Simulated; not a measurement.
## KF (model cell, started as layered BN type): the cell at rest

Wanted: the relaxed cell of KF (model cell, started as layered BN type).

Method: DFT PBE, scalar-relativistic, plane waves, PAW.

The structure was built from a prototype and need not be the compound's stable phase.

### Step 1. Starting point

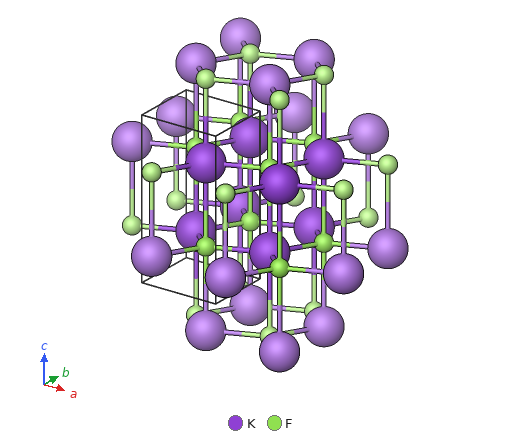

The starting structure, seen slightly off an axis (potassium purple, fluorine green). 2×2×1 cells are drawn. Some periodic images of atoms are drawn too.

### Step 2. A coarse first look

A quick single point on a coarse mesh tells whether the cell has a gap and how far it is from rest, which sets the k mesh and smearing that follow.

input.yaml

```yaml
crystal:
  lattice:
    - [4.31835, 0.0, 0.0]
    - [-2.15917, 3.7398, 0.0]
    - [0.0, 0.0, 6.233]
  atoms:
    - { symbol: K, position: [0.333333, 0.666667, 0.25] }
    - { symbol: K, position: [0.666667, 0.333333, 0.75] }
    - { symbol: F, position: [0.666667, 0.333333, 0.25] }
    - { symbol: F, position: [0.333333, 0.666667, 0.75] }
kpoints:
  mp_grid: { grid: [6, 6, 4] }
hamiltonian:
  xc: pbe
scf:
  occupations: { method: gaussian, width: 0.1 }
output:
  forces: true
  stress: true
  eigenvalues: true
```

The run is started by

```sh
> dft run input.yaml --threads 4 --pin off --max-ram 7168MiB --backend cpu --events-out ev --progress --plain --runs-dir out
```

Numbers of over 12 decimals in the logs are rounded to 6 here.

Log:

```text
[...]
--- Band table (eV; the first three rows and the last of 21) ---
  k-point 0: bands = [... 12 lower, -0.6023, -0.5983, -0.5983, -0.3806, 4.7839, 8.8042, 9.1111, 10.3927]
  k-point 1: bands = [... 12 lower, -0.6036, -0.6006, -0.6006, -0.4802, 5.1815, 7.5117, 10.1175, 10.5154]
  k-point 2: bands = [... 12 lower, -0.6039, -0.6039, -0.6039, -0.6039, 6.1838, 6.1838, 10.5970, 10.5970]
  k-point 20: bands = [... 12 lower, -0.5608, -0.5608, -0.3450, -0.3450, 7.4457, 7.4457, 9.2782, 9.2782]
[key lines of the parts left out:]
SCF converged after 6 iterations
Free energy (F): -4697.247495 eV
Fermi energy:    2.246476 eV
P = ⅓ Tr σ = 0.5580 GPa (5.580 kbar)
```

Run time: 0.74 s. Hardware: 4 threads of Arm Neoverse V1, shared host; peak memory 0.35 GiB; 2.5 s of CPU time.

Numbers from this step:

- pressure: 0.5580 GPa
- gap on the k-mesh: 5.076 eV
- volume per atom: 25.17 Å³
- direct gap on mesh: 5.164 eV

The coarse mesh shows a gap of 5.08 eV and a pressure of 0.6 GPa.

### Step 3. Bringing the structure to rest

The cell and atoms are relaxed, since residual forces and stress would shift the frequencies.

input.yaml, the sections that differ from step 2:

```yaml
scf:
  occupations: { method: gaussian, width: 0.02 }
output:
  forces: true
  stress: true
  eigenvalues: true
  write_density: true
  write_potential: true
  elf: true
  volumetric_format: npy
relax:
  adjacent_minimum: "off"
  f_tol: 0.005
  max_steps: 80
  cell: { stress_tol: 0.05 }
# crystal, kpoints, hamiltonian: as in step 2
```

Log:

```text
[...]
Crystal: 4 atoms, lattice volume = 100.661 Å³
Basis set: ecut = 420 eV, 1983 PW (Γ), exchange–correlation on 60×60×90 points (8 copies of the dense FFT grid, shifted against one another)
Bands: 20, of which v1, the nominal top of the filled ones, is band 16 counted from 1 (15 counted from 0)
Symmetry: 24 space group operations
[...]
k-points: 21 of 144
[...]
SCF iter   1: F=—  HF=-4697.247616 eV  |F-HF|=—  |Δ(HF+E_count)|=         —  Δρ=5.25e-4  dr2=2.03e-4  ethr=1.77e-3  ⟨swp⟩=6.6  Hψ=2302  notcnv=0
[...]
SCF iter   6: F=-4697.247495 eV  HF=-4697.247495 eV  |F-HF|=8.67e-9  |Δ(HF+E_count)|=   4.17e-7  Δρ=6.32e-6  dr2=2.34e-8  ethr=3.13e-10  ⟨swp⟩=6.7  Hψ=2983  notcnv=0
SCF 1 converged in 6 iterations: F = -4697.247495 eV  dr2 = 2.34e-8
[...]
relax step   1: F+E_penalty+E_count = -4697.24749467 eV  Δ(F+E_penalty+E_count) = +0.000e0 eV  max|allowed force component| = 2.197e-17 eV/Å  Δτ_max = 0.0000 Å  P = +0.558 GPa  Ω = 100.661 Å³  (6 SCF iters, dr2 threshold 1.00e-7 eV, accepted)
Crystal: 4 atoms, lattice volume = 99.293 Å³
Basis set: ecut = 420 eV, 1945 PW (Γ), exchange–correlation on 60×60×90 points (8 copies of the dense FFT grid, shifted against one another)
[...]
iter 1 solved again at ethr=2.77e-5 eV; its pass at ethr=3.10e-3 eV (dr2=8.85e-3 eV) is discarded
[...]
SCF iter   6: F=-4697.355840 eV  HF=-4697.355840 eV  |F-HF|=2.42e-8  |Δ(HF+E_count)|=   1.98e-7  Δρ=4.33e-6  dr2=1.92e-8  ethr=1.16e-9  ⟨swp⟩=5.2  Hψ=2599  notcnv=0
SCF 2 converged in 6 iterations: F = -4697.355840 eV  dr2 = 1.92e-8
relax step   2: F+E_penalty+E_count = -4697.35584016 eV  Δ(F+E_penalty+E_count) = -1.083e-1 eV  max|allowed force component| = 5.898e-17 eV/Å  Δτ_max = 0.0000 Å  P = -0.055 GPa  Ω = 99.293 Å³  energy of the carried Pulay correction = +1.934e-3 eV  (6 SCF iters, dr2 threshold 4.00e-7 eV, accepted)
Crystal: 4 atoms, lattice volume = 95.997 Å³
Basis set: ecut = 420 eV, 1885 PW (Γ), exchange–correlation on 60×60×90 points (8 copies of the dense FFT grid, shifted against one another)
[...]
SCF iter   6: F=-4697.427902 eV  HF=-4697.427902 eV  |F-HF|=4.54e-8  |Δ(HF+E_count)|=   7.35e-7  Δρ=6.61e-6  dr2=4.17e-8  ethr=1.25e-9  ⟨swp⟩=10.5  Hψ=3338  notcnv=0
SCF 3 converged in 6 iterations: F = -4697.427902 eV  dr2 = 4.17e-8
relax step   3: F+E_penalty+E_count = -4697.42790245 eV  Δ(F+E_penalty+E_count) = -7.206e-2 eV  max|allowed force component| = 2.660e-17 eV/Å  Δτ_max = 0.0000 Å  P = +0.178 GPa  Ω = 95.997 Å³  energy of the carried Pulay correction = +6.918e-3 eV  (6 SCF iters, dr2 threshold 4.00e-7 eV, accepted)
[...]
relax step   4: F+E_penalty+E_count = -4697.43713764 eV  Δ(F+E_penalty+E_count) = -9.235e-3 eV  max|allowed force component| = 2.082e-17 eV/Å  Δτ_max = 0.0000 Å  P = -0.768 GPa  Ω = 98.166 Å³  energy of the carried Pulay correction = +3.396e-3 eV  (6 SCF iters, dr2 threshold 4.00e-7 eV, accepted)
[...]
relax step   5: F+E_penalty+E_count = -4697.45309566 eV  Δ(F+E_penalty+E_count) = -1.596e-2 eV  max|allowed force component| = 5.089e-17 eV/Å  Δτ_max = 0.0000 Å  P = +0.313 GPa  Ω = 94.497 Å³  energy of the carried Pulay correction = +9.187e-3 eV  (6 SCF iters, dr2 threshold 4.00e-7 eV, accepted)
[...]
relax step   6: F+E_penalty+E_count = -4697.45283287 eV  Δ(F+E_penalty+E_count) = +2.628e-4 eV  max|allowed force component| = 5.204e-17 eV/Å  Δτ_max = 0.0000 Å  P = +0.020 GPa  Ω = 95.506 Å³  energy of the carried Pulay correction = +7.591e-3 eV  (5 SCF iters, dr2 threshold 4.00e-7 eV, accepted)
[...]
relax step   7: F+E_penalty+E_count = -4697.46321036 eV  Δ(F+E_penalty+E_count) = -1.038e-2 eV  max|allowed force component| = 4.742e-17 eV/Å  Δτ_max = 0.0000 Å  P = +0.174 GPa  Ω = 95.506 Å³  stress off target by 3.32e-1 GPa  SCF on the basis re-selected at this cell (its energy is not comparable with the rows above)  (7 SCF iters)
[...]
relax step   8: F+E_penalty+E_count = -4697.46385282 eV  Δ(F+E_penalty+E_count) = -6.425e-4 eV  max|allowed force component| = 4.279e-17 eV/Å  Δτ_max = 0.0000 Å  P = +0.048 GPa  Ω = 95.996 Å³  energy of the carried Pulay correction = -7.681e-4 eV  (5 SCF iters, dr2 threshold 2.75e-7 eV, accepted)
[...]
relax step   9: F+E_penalty+E_count = -4697.46362012 eV  Δ(F+E_penalty+E_count) = +2.327e-4 eV  max|allowed force component| = 4.915e-17 eV/Å  Δτ_max = 0.0000 Å  P = +0.000 GPa  Ω = 96.177 Å³  energy of the carried Pulay correction = -1.047e-3 eV  (5 SCF iters, dr2 threshold 1.16e-8 eV, accepted)
Basis set: ecut = 420 eV, 1859 PW (Γ), exchange–correlation on 64×64×72 points (8 copies of the dense FFT grid, shifted against one another)
[...]
SCF iter   7: F=-4697.464669 eV  HF=-4697.464669 eV  |F-HF|=9.09e-13  |Δ(HF+E_count)|=  2.91e-11  Δρ=7.26e-8  dr2=2.95e-12  ethr=1.00e-12  ⟨swp⟩=5.0  Hψ=1742  notcnv=0
SCF 10 converged in 7 iterations: F = -4697.464669 eV  dr2 = 2.95e-12
relax step  10: F+E_penalty+E_count = -4697.46466855 eV  Δ(F+E_penalty+E_count) = -1.048e-3 eV  max|allowed force component| = 5.320e-17 eV/Å  Δτ_max = 0.0000 Å  P = +0.026 GPa  Ω = 96.177 Å³  stress off target by 4.25e-2 GPa  SCF on the basis re-selected at this cell (its energy is not comparable with the rows above)  (7 SCF iters)
[...]
SCF converged after 7 iterations
Free energy (F): -4697.464669 eV
[...]
Internal energy: -4697.464669 eV  (E = F + TS)
E sigma→0 (E₀):  -4697.464669 eV
Fermi energy:    2.576728 eV
[...]
--- Stress (GPa, compression-positive) ---
        0.042513      -0.000000       0.000000
       -0.000000       0.042513       0.000000
        0.000000       0.000000      -0.005861
  P = ⅓ Tr σ = 0.0264 GPa (0.264 kbar)
--- Band table (eV; the first three rows and the last of 21) ---
  k-point 0: bands = [... 12 lower, -0.3224, -0.3224, -0.2281, -0.0469, 5.2003, 9.6132, 10.3334, 10.3334]
  k-point 1: bands = [... 12 lower, -0.3388, -0.3354, -0.3354, -0.2674, 5.6547, 8.3099, 10.3647, 10.3647]
  k-point 2: bands = [... 12 lower, -0.3489, -0.3489, -0.3489, -0.3489, 6.7780, 6.7780, 10.7018, 10.7018]
  k-point 20: bands = [... 12 lower, -0.3078, -0.3078, -0.2032, -0.2032, 7.7989, 7.7989, 10.0792, 10.0792]
--- Relaxed structure (8 steps of the walk, 8 accepted, 2 SCFs on fresh bases) ---
  F+E_penalty+E_count = -4697.46466855 eV   max|allowed force component| = 5.320e-17 eV/Å   (the final SCF, on the basis selected at the relaxed cell)
  cell:  # Å, volume = 96.1768 Å³
    - [4.545292, -3.038458817731959e-6, 0.0]
    - [-2.272643, 3.936340, 0.0]
    - [0.0, 0.0, 5.375465]
  atoms:
    - { symbol: K, position: [0.333333, 0.666667, 0.250000] }
    - { symbol: K, position: [0.666667, 0.333333, 0.750000] }
    - { symbol: F, position: [0.666667, 0.333333, 0.250000] }
    - { symbol: F, position: [0.333333, 0.666667, 0.750000] }
```

The job ended after 8.1 s (4 threads; peak memory 0.39 GiB; 29 s of CPU time).

The steps of the relaxation:

```tsv
step	energy less that of the first step (eV)	largest force component (eV/Å)	pressure (GPa)	volume (Å³)
1	0.0000	0.0000	0.56	100.66
2	-0.1083	0.0000	-0.06	99.29
3	-0.1804	0.0000	0.18	96.00
4	-0.1896	0.0000	-0.77	98.17
5	-0.2056	0.0000	0.31	94.50
6	-0.2053	0.0000	0.02	95.51
7*	-0.2157	0.0000	0.17	95.51
8	-0.2164	0.0000	0.05	96.00
9	-0.2161	0.0000	0.00	96.18
10*	-0.2172	0.0000	0.03	96.18
```

Relaxation steps marked * repeat the geometry before them on a plane-wave basis chosen anew for their cell, so energy and pressure can jump there.

The run keeps the 24 symmetry operations that it works with, so distortions that break them were not tested.

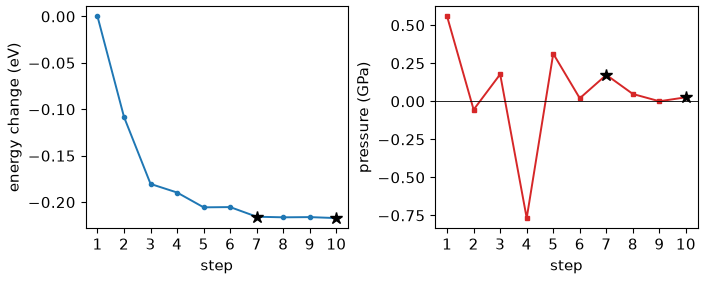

Energy and pressure along the relaxation. Stars mark steps on a basis chosen anew.

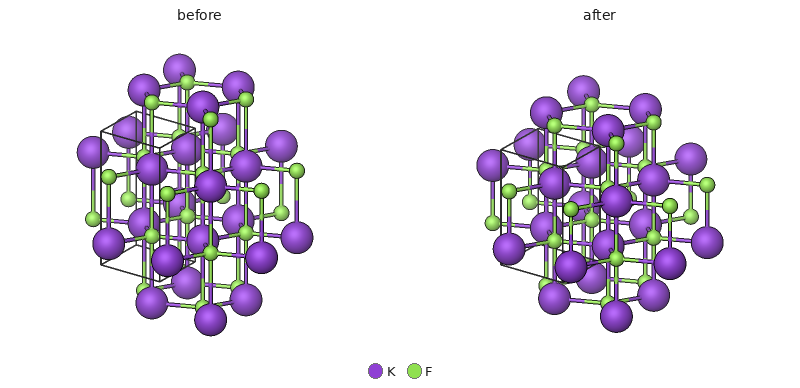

The structure before and after the relaxation, drawn at the same scale.

```tsv
cell as run	before	after	change
a (Å)	4.318	4.545	+5.3 %
b (Å)	4.318	4.545	+5.3 %
c (Å)	6.233	5.375	-13.8 %
volume (Å³/atom)	25.17	24.04	-4.5 %
```

Final coordinates:

```xyz
4
Lattice="4.5453 0.0000 0.0000 -2.2726 3.9363 0.0000 0.0000 0.0000 5.3755" Properties=species:S:1:pos:R:3 pbc="T T T"
K     0.0000    2.6242    1.3439
K     2.2726    1.3121    4.0316
F     2.2726    1.3121    1.3439
F     0.0000    2.6242    4.0316
```

This step gave:

| Property | Result |
| --- | --- |
| pressure | 0.02639 GPa |
| gap on the k-mesh | 5.247 eV |
| volume per atom | 24.04 Å³ |
| direct gap on mesh | 5.247 eV |

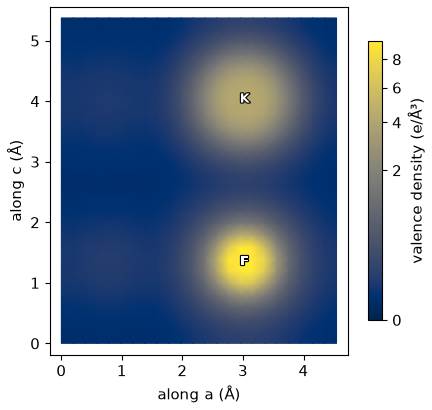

Valence density in the ac plane at fractional y = 0.333, with atoms of K and F within 0.2 Å of it. It is the smooth field of the valence electrons, not physical close to the nuclei. The colour scale is stretched toward low values.

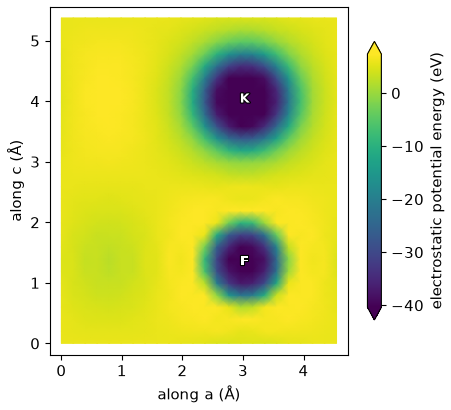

Electrostatic potential energy in the ac plane at fractional y = 0.333, with atoms of K and F within 0.2 Å of it. With pseudopotentials it is smooth inside the atoms' cores, unlike the true potential.

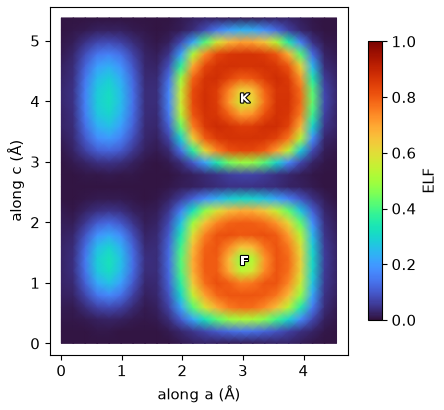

ELF in the ac plane at fractional y = 0.333, with atoms of K and F within 0.2 Å of it. It is the smooth field of the valence electrons, not physical close to the nuclei.

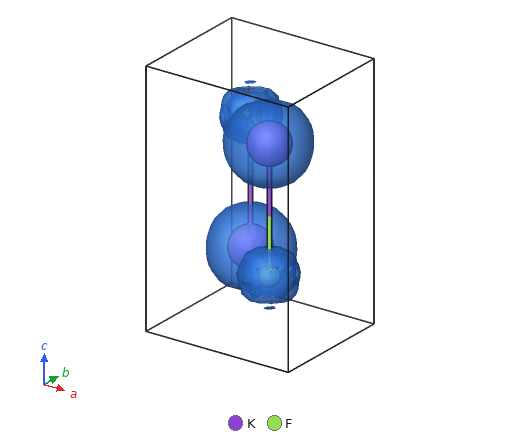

Surface of ELF = 0.81.

In this step the volume went from 25.17 to 24.04 Å³/atom.

### Step 4. Relaxing to small forces for the phonons

Phonons need a cell at rest on their own settings, so the relaxation is repeated with tight tolerances on forces and stress, using the mesh and the filling of the phonon run that follows.

input.yaml

```yaml
crystal:
  lattice:
    - [4.5452918021, -3.0385e-06, 0.0]
    - [-2.2726432697, 3.9363396875, 0.0]
    - [0.0, 0.0, 5.3754646161]
  atoms:
    - { symbol: K, position: [0.3333333333, 0.6666666667, 0.25] }
    - { symbol: K, position: [0.6666666667, 0.3333333333, 0.75] }
    - { symbol: F, position: [0.6666666667, 0.3333333333, 0.25] }
    - { symbol: F, position: [0.3333333333, 0.6666666667, 0.75] }
kpoints:
  mp_grid: { grid: [6, 6, 4] }
hamiltonian:
  xc: pbe
scf:
  occupations: { method: fixed }
output:
  forces: true
  stress: true
  eigenvalues: true
relax:
  adjacent_minimum: "off"
  f_tol: 0.001
  max_steps: 60
  cell: { stress_tol: 0.01 }
```

Log:

```text
[...]
Crystal: 4 atoms, lattice volume = 96.177 Å³
Basis set: ecut = 420 eV, 1859 PW (Γ), exchange–correlation on 64×64×72 points (8 copies of the dense FFT grid, shifted against one another)
Bands: 20, of which v1, the nominal top of the filled ones, is band 16 counted from 1 (15 counted from 0)
[... 1 set-up line as in the run before ...]
[...]
k-points: 21 of 144
[...]
--- Relaxed structure (3 steps of the walk, 3 accepted, 1 SCFs on fresh bases) ---
[...]
cell:  # Å, volume = 96.2843 Å³
    - [4.548822, -3.0408202770081353e-6, 0.0]
    - [-2.274408, 3.939397, 0.0]
    - [0.0, 0.0, 5.373124]
  atoms:
    - { symbol: K, position: [0.333333, 0.666667, 0.25] }
    - { symbol: K, position: [0.666667, 0.333333, 0.750000] }
    - { symbol: F, position: [0.666667, 0.333333, 0.25] }
    - { symbol: F, position: [0.333333, 0.666667, 0.750000] }
[key lines of the parts left out:]
SCF converged after 8 iterations
Free energy (F): -4697.464681 eV
Fermi energy:    -0.051895 eV
P = ⅓ Tr σ = 0.0033 GPa (0.033 kbar)
```

It took 2.9 s on 4 threads; peak memory 0.37 GiB.

Little changed from the start: no atom moved by 0.005 Å and no cell edge by 0.1 %.

A gap read on the k-mesh alone can miss the band edges.

Numbers from this step:

- pressure: 0.003289 GPa
- gap on the k-mesh: 5.243 eV
- volume per atom: 24.07 Å³
- direct gap on mesh: 5.243 eV

The forces vanish by symmetry and the pressure is 0.003 GPa, within the tolerances set. The cell now holds 24.07 Å³/atom.

### Step 5. What came out

* space group after relaxation (within 0.01 Å): P6_3/mmc
* lattice constant a: 4.549 Å
* lattice constant b: 4.549 Å
* lattice constant c: 5.373 Å
* volume per atom: 24.1 Å³
* gap on the k-mesh: 5.24 eV

In words: The forces vanish by symmetry and the pressure is 0.003 GPa, within the tolerances set. The cell now holds 24.07 Å³/atom. The relaxation keeps the symmetry of its start, so it says nothing on stability against lower symmetry. The starting cell was built on a prototype and not taken from a measurement, so the phase need not exist.

[Logs are printed without paths, hosts, clocks, repeated set-up lines and the standing remarks that a program may print on its own settings, such as how far it seeks lower states.]

[Hosts, paths, dates, database ids (printed as entryN), source tags and the programs' standing remarks are cut or masked in the printed files.]
